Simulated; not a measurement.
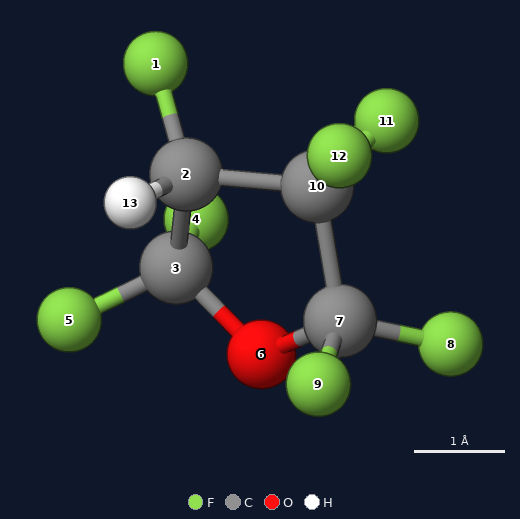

The input geometry (ball-and-stick view, seen at a tilt; atoms are numbered from 1 in the order of the input).

# Single-point calculation of C$_{4}$HF$_{7}$O

C$_{4}$HF$_{7}$O, SMILES FC1C(F)(F)OC(F)(F)C1(F)F, set up with RKS TPSS-d3bj/ANO-RCC-VTZP.

The geometry comes from this level: PBE0-D4/def2-TZVP.

## The input
```yaml
crystal:
  periodic: [false, false, false]
  atoms:
    - {symbol: F, position_ang: [1.351302, 0.305001, -1.808662]}
    - {symbol: C, position_ang: [0.896383, 0.272944, -0.540323]}
    - {symbol: C, position_ang: [-0.226231, 1.286346, -0.279506]}
    - {symbol: F, position_ang: [-0.948081, 1.513631, -1.376043]}
    - {symbol: F, position_ang: [0.231028, 2.463216, 0.149264]}
    - {symbol: O, position_ang: [-1.032809, 0.743412, 0.708163]}
    - {symbol: C, position_ang: [-0.743065, -0.579274, 0.962319]}
    - {symbol: F, position_ang: [-1.866195, -1.278423, 1.008179]}
    - {symbol: F, position_ang: [-0.140296, -0.687972, 2.152079]}
    - {symbol: C, position_ang: [0.216725, -1.039114, -0.168629]}
    - {symbol: F, position_ang: [-0.495466, -1.514664, -1.195939]}
    - {symbol: F, position_ang: [1.063966, -1.986170, 0.242278]}
    - {symbol: H, position_ang: [1.712938, 0.466167, 0.161519]}
basis:
  gaussian: {orbitals: ANO-RCC-VTZP}
hamiltonian: {xc: {name: TPSS}, dispersion: d3bj}
accuracy: high
```

Run on 4 CPU threads, shared host.

Command:
```bash
dft run in.yaml --threads 4 --pin off --events-out ev --progress --plain --max-ram 66560MiB --backend cuda --devices 0, --max-vram 37GiB
```

## The program's output
```
Error: YAML parse error: error: line 19 column 19: hamiltonian.xc: no functional is named "TPSS"; the names, which are not case-sensitive, are SVWN5, SPW92, PBE, PBE0, PBEsol, revPBE, revPBE0, RPBE, rPW86-PBE, HSE06, wPBEh, LC-wPBE, HISS, HF, BLYP, B3LYP, B3LYP5, BHLYP, CAM-B3LYP, r2SCAN, r2SCANh, r2SCAN0, r2SCAN50, B97, wB97, wB97X, wB97X-V, B97M-V, wB97M-V, B2PLYP, B2GP-PLYP, PBE0-DH, PBE-QIDH
  --> <input>:19:19
   |
17 | basis:
18 |   gaussian: {orbitals: ANO-RCC-VTZP}
19 | hamiltonian: {xc: {name: TPSS}, dispersion: d3bj}
   |                   ^ hamiltonian.xc: no functional is named "TPSS"; the names, which are not case-sensitive, are SVWN5, SPW92, PBE, PBE0, PBEsol, revPBE, revPBE0, RPBE, rPW86-PBE, HSE06, wPBEh, LC-wPBE, HISS, HF, BLYP, B3LYP, B3LYP5, BHLYP, CAM-B3LYP, r2SCAN, r2SCANh, r2SCAN0, r2SCAN50, B97, wB97, wB97X, wB97X-V, B97M-V, wB97M-V, B2PLYP, B2GP-PLYP, PBE0-DH, PBE-QIDH
20 | accuracy: high
   |
```

## What the run reported

```csv
quantity,value
outcome,refused by the program
```

## What went wrong

A setting was made wrong on purpose: method. The program refused the input: “YAML parse error: error: line 19 column 19: hamiltonian.xc: no functional is named "TPSS" …”

The run behind this (13 atoms in its input) lasted 0.05 s of wall time on one NVIDIA H100 GPU, with 4 threads of AMD EPYC 7R13. The machine and GPU were shared, and the program was a development build.
